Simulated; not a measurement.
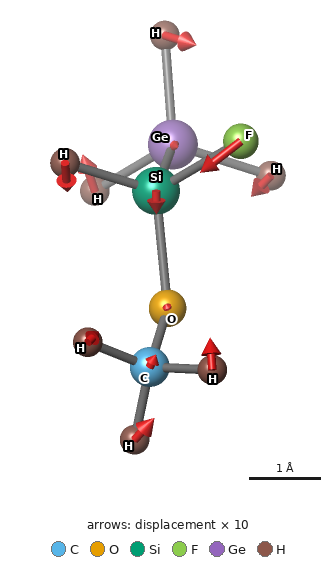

A relaxation of CH7FGeOSi. The starting structure is drawn; red arrows show the displacements, magnified 10 times. The two geometries are superimposed by the best rigid fit.

The picture is a ball-and-stick view, seen from a free direction.

The start comes from PBE-D4/def2-SVP.

Method: RKS PBE0-D4/def2-TZVP. Set-up: force threshold 0.005 eV/Å; at most 150 steps.

Question: Describe the change and its energy.

Answer: The largest move after the best rigid fit is that of the F atom, 0.073 Å. Largest moves by element: F 0.073 Å, H 0.064 Å, Si 0.035 Å, C 0.021 Å, Ge 0.011 Å, O 0.008 Å. Among the contacts that change: F–Si 1.646 → 1.604 Å, O–Si 1.668 → 1.628 Å, C–H 1.116 → 1.096 Å, H–Si 1.508 → 1.489 Å. The energy falls by 1.93 kcal/mol in 10 geometry steps. Largest force component: 1.1 eV/Å at the start, 0.0032 eV/Å at the end. The forces were under the threshold at step 7 (counted from 0), but the run went on from there. Cost: 54 s on 4 threads of Arm Neoverse V1, with other jobs on the host.
